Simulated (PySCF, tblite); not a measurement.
# C2H2F2Se, a complex of two parts: NMR shifts, interaction energy, infrared bands, spin-spin couplings and core binding energies, part 3 of 3

tblite 0.8.0 and PySCF 2.14.0. Atoms count from 0, parts from 1. Earlier steps stand in the parts before.

## Step 8: J couplings: B3LYP/pcSseg-1+pcJ-1

What the job is given:

```
{"job": {"kind": "j", "xc": "B3LYP", "basis": "pcJ-1"}, "charge": 0, "multiplicity": 1, "parts": [{"atoms": "0-2", "charge": 0, "multiplicity": 1}, {"atoms": "3-6", "charge": 0, "multiplicity": 1}]}
F     -1.286142    -0.071962    -0.185430
Se    -0.008191     0.353652     0.988104
F      1.133457    -0.766520     0.245210
C      1.765480     0.413811     2.981665
C      2.152140     1.296596     2.238577
H      1.483325    -0.361477     3.671274
H      2.551550     2.078273     1.617552
```

Level: B3LYP/pcJ-1 Se:pcSseg-1 indirect spin-spin coupling, non-relativistic, gas phase.

The program printed:

```text
coarse grid: 33240 points
cycle   1  E = -2678.1769223381  dE = -6.025e-01  |g| = 1.146e+00  |ddm| = 2.599e+00
cycle   2  E = -2677.7555950468  dE =  4.213e-01  |g| = 1.938e+00  |ddm| = 1.598e+00
cycle   3  E = -2678.3051434322  dE = -5.495e-01  |g| = 3.052e-01  |ddm| = 1.197e+00
cycle   4  E = -2678.3191795263  dE = -1.404e-02  |g| = 1.096e-01  |ddm| = 2.425e-01
cycle   5  E = -2678.3210562962  dE = -1.877e-03  |g| = 4.484e-02  |ddm| = 1.087e-01
cycle   6  E = -2678.3213953590  dE = -3.391e-04  |g| = 1.173e-02  |ddm| = 3.002e-02
cycle   7  E = -2678.3214198089  dE = -2.445e-05  |g| = 1.840e-03  |ddm| = 1.128e-02
cycle   8  E = -2678.3214208916  dE = -1.083e-06  |g| = 3.215e-04  |ddm| = 2.322e-03
final grid: 69448 points
cycle   9  E = -2678.3214097987  dE = -7.731e-08  |g| = 3.524e-04  |ddm| = 8.175e-04
cycle  10  E = -2678.3214097852  dE =  1.352e-08  |g| = 4.440e-04  |ddm| = 4.882e-04
cycle  11  E = -2678.3214098131  dE = -2.791e-08  |g| = 1.286e-04  |ddm| = 2.785e-04
cycle  12  E = -2678.3214098159  dE = -2.852e-09  |g| = 1.789e-05  |ddm| = 8.135e-05
cycle  13  E = -2678.3214098160  dE = -3.956e-11  |g| = 1.366e-05  |ddm| = 1.856e-05
converged SCF energy = -2678.3214098160

Indirect spin-spin couplings (Hz)
  i      j    bonds     total        FC       PSO       DSO        SD
  0 F    2 F    2    877.738    -9.508   582.834    -0.493   304.904
  0 F    3 C   99      4.748     2.229     0.632    -0.707     2.595
  0 F    4 C   99      4.697     2.219     0.614    -0.707     2.571
  0 F    5 H   99     -3.128    -2.413     1.174    -1.988     0.099
  0 F    6 H   99     -3.121    -2.406     1.172    -1.989     0.102
  2 F    3 C   99      7.165     0.907     3.407     0.107     2.745
  2 F    4 C   99      7.141     0.907     3.397     0.108     2.729
  2 F    5 H   99      0.739    -1.165     2.294    -0.159    -0.231
  2 F    6 H   99      0.754    -1.149     2.287    -0.150    -0.234
  3 C    4 C    1    197.721   179.355     6.937     0.117    11.312
  3 C    5 H    1    286.009   286.022    -1.408     0.614     0.780
  3 C    6 H    2     52.911    48.002     5.224    -1.060     0.744
  4 C    5 H    2     52.911    48.002     5.224    -1.060     0.744
  4 C    6 H    1    286.019   286.030    -1.408     0.615     0.781
  5 H    6 H    3     11.134     9.530     4.086    -3.024     0.542

== part 1 alone, relaxed ==
coarse grid: 17936 points
cycle   1  E = -2600.8576111050  dE = -7.224e-01  |g| = 1.092e+00  |ddm| = 1.926e+00
cycle   2  E = -2600.4772840389  dE =  3.803e-01  |g| = 1.836e+00  |ddm| = 1.471e+00
cycle   3  E = -2600.9669085352  dE = -4.896e-01  |g| = 2.704e-01  |ddm| = 1.093e+00
cycle   4  E = -2600.9781208164  dE = -1.121e-02  |g| = 6.521e-02  |ddm| = 1.618e-01
cycle   5  E = -2600.9784927955  dE = -3.720e-04  |g| = 7.649e-03  |ddm| = 3.623e-02
cycle   6  E = -2600.9785011226  dE = -8.327e-06  |g| = 1.214e-03  |ddm| = 7.795e-03
final grid: 36288 points
cycle   7  E = -2600.9785490793  dE =  1.965e-07  |g| = 1.768e-03  |ddm| = 2.066e-03
cycle   8  E = -2600.9785476663  dE =  1.413e-06  |g| = 3.518e-03  |ddm| = 2.782e-03
cycle   9  E = -2600.9785495797  dE = -1.913e-06  |g| = 1.998e-04  |ddm| = 1.799e-03
cycle  10  E = -2600.9785495863  dE = -6.605e-09  |g| = 4.649e-05  |ddm| = 1.693e-04
cycle  11  E = -2600.9785495866  dE = -2.897e-10  |g| = 7.524e-06  |ddm| = 2.488e-05
converged SCF energy = -2600.9785495866

Indirect spin-spin couplings (Hz)
  i      j    bonds     total        FC       PSO       DSO        SD
  0 F    2 F    2   1376.408     5.127   932.232    -1.147   440.195

== part 2 alone, relaxed ==
coarse grid: 3416 points
cycle   1  E = -77.2944846695  dE =  8.531e-02  |g| = 3.217e-01  |ddm| = 1.724e+00
cycle   2  E = -77.2975954513  dE = -3.111e-03  |g| = 2.977e-01  |ddm| = 5.036e-01
cycle   3  E = -77.3205017373  dE = -2.291e-02  |g| = 1.326e-02  |ddm| = 2.060e-01
cycle   4  E = -77.3205409554  dE = -3.922e-05  |g| = 1.723e-03  |ddm| = 1.043e-02
cycle   5  E = -77.3205415396  dE = -5.842e-07  |g| = 1.262e-04  |ddm| = 1.488e-03
final grid: 33160 points
cycle   6  E = -77.3389542104  dE = -3.362e-05  |g| = 2.381e-03  |ddm| = 9.889e-03
cycle   7  E = -77.3389544178  dE = -2.074e-07  |g| = 2.105e-03  |ddm| = 3.090e-03
cycle   8  E = -77.3389555924  dE = -1.175e-06  |g| = 1.306e-04  |ddm| = 1.518e-03
cycle   9  E = -77.3389555953  dE = -2.904e-09  |g| = 8.784e-06  |ddm| = 6.278e-05
cycle  10  E = -77.3389555953  dE = -8.527e-13  |g| = 6.391e-06  |ddm| = 6.273e-06
converged SCF energy = -77.3389555953

Indirect spin-spin couplings (Hz)
  i      j    bonds     total        FC       PSO       DSO        SD
  0 C    1 C    1    213.576   192.020     8.861     0.017    12.678
  0 C    2 H    1    273.486   273.474    -0.996     0.305     0.703
  0 C    3 H    2     53.791    48.366     5.910    -1.312     0.827
  1 C    2 H    2     53.791    48.366     5.910    -1.312     0.827
  1 C    3 H    1    273.486   273.475    -0.996     0.305     0.703
  2 H    3 H    3     11.489     9.879     4.462    -3.482     0.631
```

Wall time 34 s (1 thread of Arm Neoverse V1, shared host); peak memory 0.84 GiB.

Beyond four bonds or across contacts, the largest of 1 Hz or more: F2–C3 7.2 Hz, F2–C4 7.1 Hz, F0–C3 4.7 Hz, F0–C4 4.7 Hz.

A choice of the couplings up to four bonds, sorted by the number of bonds, with means over like pairs; isotopes 13C, 19F, 1H:

```
 pair  bonds  J (Hz)  Fermi contact (Hz)
C3–H5      1   286.0               286.0
C3–C4      1   197.7               179.4
F0–F2      2   877.7                -9.5
C3–H6      2    52.9                48.0
H5–H6      3    11.1                 9.5
```

The response was solved for the nuclei of C, F, H alone, so couplings that need other nuclei can be missing.

What binding changes (parts relaxed alone, same level, their own basis):

```csv
pair,alone (Hz),in the cluster,change (Hz)
F0–F2,1376.4,877.7,-498.7
C3–C4,213.6,197.7,-15.9
C4–H6,273.5,286.0,+12.5
C3–H5,273.5,286.0,+12.5
C3–H6,53.8,52.9,-0.9
C4–H5,53.8,52.9,-0.9
```

## Step 9: Core holes by ΔSCF: SCAN, X2C

What the job is given:

```
{"job": {"kind": "xps", "holes": 3}, "charge": 0, "multiplicity": 1, "parts": [{"atoms": "0-2", "charge": 0, "multiplicity": 1}, {"atoms": "3-6", "charge": 0, "multiplicity": 1}]}
F     -1.286142    -0.071962    -0.185430
Se    -0.008191     0.353652     0.988104
F      1.133457    -0.766520     0.245210
C      1.765480     0.413811     2.981665
C      2.152140     1.296596     2.238577
H      1.483325    -0.361477     3.671274
H      2.551550     2.078273     1.617552
```

Method: delta-SCF UKS SCAN, pcX-2 on the ionised atom, pcseg-1 elsewhere, spin-free X2C.

The program printed:

```text
ground state, core basis on atom 0 (F), 124 functions
  cycle   1  E = -2700.41377376  |g| = 8.07e-01
  cycle   2  E = -2699.76898110  |g| = 2.08e+00
  cycle   3  E = -2700.50964292  |g| = 2.93e-01
  cycle   4  E = -2700.52498516  |g| = 1.65e-01
  cycle   5  E = -2700.52944320  |g| = 5.75e-02
  cycle   6  E = -2700.53012121  |g| = 1.68e-02
  cycle   7  E = -2700.53019130  |g| = 4.43e-03
  cycle   8  E = -2700.53019843  |g| = 4.98e-04
  E(ground) = -2700.53724822 Eh
hole in F 1s of atom 0
  cycle   1  E = -2674.18782751  |g| = 2.59e+00
  cycle   2  E = -2673.65071653  |g| = 2.32e+00
  cycle   3  E = -2674.42278621  |g| = 9.83e-01
  cycle   4  E = -2674.41646066  |g| = 9.78e-01
  cycle   5  E = -2675.11023487  |g| = 1.69e-01
  cycle   6  E = -2675.09377605  |g| = 2.81e-01
  cycle   7  E = -2675.12352984  |g| = 2.60e-02
  cycle   8  E = -2675.12389389  |g| = 6.80e-03
  cycle   9  E = -2675.12391841  |g| = 1.24e-03
  cycle  10  E = -2675.12391712  |g| = 5.84e-04
  cycle  11  E = -2675.12391713  |g| = 6.88e-04
  cycle  12  E = -2675.12391862  |g| = 1.41e-04
  E(ion) = -2675.13969930 Eh   <S^2> = 0.7589   hole on atom = 1.000   binding energy = 691.103 eV
ground state, core basis on atom 2 (F), 124 functions
  cycle   1  E = -2700.53107969  |g| = 1.37e-01
  cycle   2  E = -2700.52611345  |g| = 1.86e-01
  cycle   3  E = -2700.53076487  |g| = 8.45e-02
  cycle   4  E = -2700.53202104  |g| = 1.22e-02
  cycle   5  E = -2700.53206398  |g| = 2.83e-03
  cycle   6  E = -2700.53206585  |g| = 1.40e-03
  cycle   7  E = -2700.53206591  |g| = 1.63e-04
  E(ground) = -2700.53780302 Eh
hole in F 1s of atom 2
  cycle   1  E = -2674.17143650  |g| = 2.59e+00
  cycle   2  E = -2673.70258875  |g| = 2.31e+00
  cycle   3  E = -2674.75619831  |g| = 7.39e-01
  cycle   4  E = -2673.97881353  |g| = 1.17e+00
  cycle   5  E = -2675.01127977  |g| = 4.48e-01
  cycle   6  E = -2675.06650571  |g| = 2.74e-01
  cycle   7  E = -2675.09595289  |g| = 3.08e-02
  cycle   8  E = -2675.09662169  |g| = 1.27e-02
  cycle   9  E = -2675.09671544  |g| = 2.60e-03
  cycle  10  E = -2675.09671655  |g| = 1.66e-03
  cycle  11  E = -2675.09671936  |g| = 8.85e-04
  cycle  12  E = -2675.09671898  |g| = 1.49e-04
  E(ion) = -2675.11034473 Eh   <S^2> = 0.7584   hole on atom = 1.000   binding energy = 691.916 eV
ground state, core basis on atom 4 (C), 124 functions
  cycle   1  E = -2700.48866604  |g| = 8.57e-02
  cycle   2  E = -2700.48570125  |g| = 1.42e-01
  cycle   3  E = -2700.48913440  |g| = 3.39e-02
  cycle   4  E = -2700.48929178  |g| = 1.88e-02
  cycle   5  E = -2700.48937712  |g| = 3.45e-03
  cycle   6  E = -2700.48937940  |g| = 8.93e-04
  cycle   7  E = -2700.48937815  |g| = 3.80e-04
  E(ground) = -2700.49446662 Eh
hole in C 1s of atom 4
  cycle   1  E = -2689.18995371  |g| = 1.50e+00
  cycle   2  E = -2683.46665522  |g| = 3.06e+00
  cycle   3  E = -2688.75054123  |g| = 1.39e+00
  cycle   4  E = -2689.68893704  |g| = 4.11e-01
  cycle   5  E = -2689.62216609  |g| = 4.82e-01
  cycle   6  E = -2689.75809979  |g| = 1.66e-01
  cycle   7  E = -2689.76765676  |g| = 5.73e-02
  cycle   8  E = -2689.77022967  |g| = 1.77e-02
  cycle   9  E = -2689.77040189  |g| = 1.67e-02
  cycle  10  E = -2689.77060693  |g| = 7.59e-03
  cycle  11  E = -2689.77076309  |g| = 3.72e-03
  cycle  12  E = -2689.77081181  |g| = 1.49e-03
  cycle  13  E = -2689.77081336  |g| = 7.80e-04
  cycle  14  E = -2689.77081534  |g| = 3.67e-04
  E(ion) = -2689.77542120 Eh   <S^2> = 0.8449   hole on atom = 1.000   binding energy = 291.680 eV

== part 1 alone, relaxed ==
ground state, core basis on atom 0 (F), 86 functions
  cycle   1  E = -2623.13608974  |g| = 7.24e-01
  cycle   2  E = -2622.61376702  |g| = 1.86e+00
  cycle   3  E = -2623.22145680  |g| = 1.27e-01
  cycle   4  E = -2623.22070660  |g| = 1.54e-01
  cycle   5  E = -2623.22465573  |g| = 2.25e-02
  cycle   6  E = -2623.22477567  |g| = 3.50e-03
  cycle   7  E = -2623.22478185  |g| = 6.48e-04
  cycle   8  E = -2623.22478038  |g| = 1.59e-04
  E(ground) = -2623.22849032 Eh
hole in F 1s of atom 0
  cycle   1  E = -2596.83946525  |g| = 2.59e+00
  cycle   2  E = -2596.58568605  |g| = 2.27e+00
  cycle   3  E = -2597.53285607  |g| = 7.61e-01
  cycle   4  E = -2597.32722661  |g| = 1.06e+00
  cycle   5  E = -2597.75017820  |g| = 6.90e-02
  cycle   6  E = -2597.75215130  |g| = 4.76e-02
  cycle   7  E = -2597.75330525  |g| = 1.15e-02
  cycle   8  E = -2597.75336862  |g| = 1.27e-03
  cycle   9  E = -2597.75336705  |g| = 3.48e-04
  E(ion) = -2597.76537706 Eh   <S^2> = 0.7583   hole on atom = 1.000   binding energy = 692.887 eV
ground state, core basis on atom 2 (F), 86 functions
  cycle   1  E = -2623.22355196  |g| = 1.46e-01
  cycle   2  E = -2623.21631336  |g| = 2.23e-01
  cycle   3  E = -2623.22389817  |g| = 7.67e-02
  cycle   4  E = -2623.22488332  |g| = 2.05e-02
  cycle   5  E = -2623.22494027  |g| = 3.74e-03
  cycle   6  E = -2623.22494490  |g| = 3.87e-04
  E(ground) = -2623.22877720 Eh
hole in F 1s of atom 2
  cycle   1  E = -2596.83956284  |g| = 2.59e+00
  cycle   2  E = -2596.58505750  |g| = 2.27e+00
  cycle   3  E = -2597.53398204  |g| = 7.59e-01
  cycle   4  E = -2597.32325666  |g| = 1.06e+00
  cycle   5  E = -2597.75016613  |g| = 6.79e-02
  cycle   6  E = -2597.75202516  |g| = 4.71e-02
  cycle   7  E = -2597.75316835  |g| = 1.13e-02
  cycle   8  E = -2597.75322605  |g| = 1.22e-03
  cycle   9  E = -2597.75322461  |g| = 3.16e-04
  E(ion) = -2597.76542956 Eh   <S^2> = 0.7583   hole on atom = 1.000   binding energy = 692.893 eV

== part 2 alone, relaxed ==
ground state, core basis on atom 1 (C), 69 functions
  cycle   1  E = -77.28455375  |g| = 3.71e-01
  cycle   2  E = -77.27967529  |g| = 3.87e-01
  cycle   3  E = -77.32034809  |g| = 1.86e-02
  cycle   4  E = -77.32012803  |g| = 3.45e-02
  cycle   5  E = -77.32044637  |g| = 1.34e-03
  cycle   6  E = -77.32044824  |g| = 1.95e-04
  E(ground) = -77.32175435 Eh
hole in C 1s of atom 1
  cycle   1  E = -66.06687263  |g| = 1.50e+00
  cycle   2  E = -65.23382232  |g| = 1.85e+00
  cycle   3  E = -66.22712149  |g| = 9.17e-01
  cycle   4  E = -66.58361608  |g| = 2.43e-01
  cycle   5  E = -66.61569829  |g| = 4.07e-02
  cycle   6  E = -66.61707257  |g| = 1.40e-02
  cycle   7  E = -66.61759844  |g| = 9.65e-03
  cycle   8  E = -66.61796179  |g| = 6.08e-03
  cycle   9  E = -66.61805287  |g| = 1.65e-03
  cycle  10  E = -66.61805955  |g| = 4.93e-04
  E(ion) = -66.61833193 Eh   <S^2> = 0.8685   hole on atom = 1.000   binding energy = 291.255 eV
```

It took 20 s on 1 thread of Arm Neoverse V1, shared host; peak memory 0.43 GiB.

Binding energies by hole, beside the orbital energy of the ground state; the difference holds orbital relaxation and, for a density functional, its self-interaction error:

```csv
hole,stands for,environment,ΔSCF (eV),−ε (eV),⟨S²⟩
F1s on F0,F0,fluorine bonded to Se,691.10,666.4,0.759
F1s on F2,F2,fluorine bonded to Se,691.92,666.9,0.758
C1s on C4,"C3, C4","carbon bonded to C, H",291.68,275.1,0.845
```

Each hole run stands for the others of its class of like atoms.

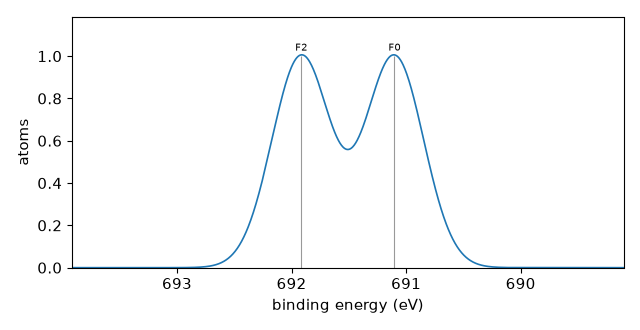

The F1s photoelectron lines, weighted by the number of atoms. Lines are broadened to a width of 0.60 eV (Gaussian).

Against the parts alone, each relaxed by itself:

```csv
hole,alone (eV),in the cluster,change (eV)
F1s on F0,692.89,691.10,-1.78
F1s on F2,692.89,691.92,-0.98
```

## Step 10: Side by side

Energies in kcal/mol, with wall time:

```
                    run  counterpoise  BSSE  electrostatic  Pauli  orbital  dispersion  time
wB97M-D3(BJ)/def2-TZVPD         -5.23  0.23         -24.49  39.48   -18.60       -1.86  62 s
 PBE0-D3(BJ)/def2-TZVPD         -8.55  0.22         -23.37  37.70   -21.58       -1.53  31 s
```

## Step 11: Results

What follows sums up all 3 parts.

```
                                                                     quantity                                                 value
                                                    binding energy (GFN2-xTB)                                        -5.39 kcal/mol
                                                                  point group                                                    Cs
                                         rotational constants (main isotopes)                                  7.88, 2.08, 1.82 GHz
shieldings of C, H, F, Se (PBE0/pcSseg-2, a mean where the table joins atoms)  C3 91.2, H5 27.4, F0 208.9, F2 423.6, Se1 -753.5 ppm
                                              largest proton shift on binding                                         H5, +2.49 ppm
                   interaction energy, counterpoise (wB97M-D3(BJ)/def2-TZVPD)                                        -5.23 kcal/mol
                                                          superposition error                                         0.23 kcal/mol
                                            binding energy (with deformation)                                        -3.41 kcal/mol
                       strongest single infrared mode (PBE0-D3(BJ)/def2-SVPD)                                              619 cm⁻¹
                         largest coupling of the table (B3LYP/pcSseg-1+pcJ-1)                               2J(F,F) F0–F2, 877.7 Hz
                                             F1s binding energies, SCAN/pcX-2                               F2 691.92, F0 691.10 eV
                                             C1s binding energies, SCAN/pcX-2                                          C4 291.68 eV
                  range of the interaction energy over the runs of this table                               -8.55 to -5.23 kcal/mol
```

At its xTB geometry the search ends with the contact Se1···C3 (inside the van der Waals sum, 2.81 Å); 6 starts can't prove it the lowest minimum. A later relaxation moves these distances. The start of the PBE0/def2-SVPD relaxation was shaken at random by about 0.01 Å, so part of the energy gained, and of the first lengths quoted, undoes that. The optimisation took 6 steps and gained 0.094 eV; among the close pairs (by a distance rule), C3–C4 changed most, from 1.188 to 1.217 Å. At PBE0/pcSseg-2: The largest span, 2986 ppm, is at Se1, where the paramagnetic term is -3750 ppm. On binding (GIAO PBE0/pcSseg-2 NMR shielding, non-relativistic, gas phase), H5 moves most among the protons, 2.49 ppm downfield. No mode is imaginary at PBE0-D3(BJ)/def2-SVPD; the softest lies at 92 cm⁻¹. Density functionals describe couplings to fluorine poorly, F–F couplings above all, so those rows are rough. The interaction energy runs from -8.55 (PBE0-D3(BJ)/def2-TZVPD) to -5.23 kcal/mol (wB97M-D3(BJ)/def2-TZVPD). Spin-orbit coupling is left out, which matters for shieldings and couplings at and beside the heavy atoms.
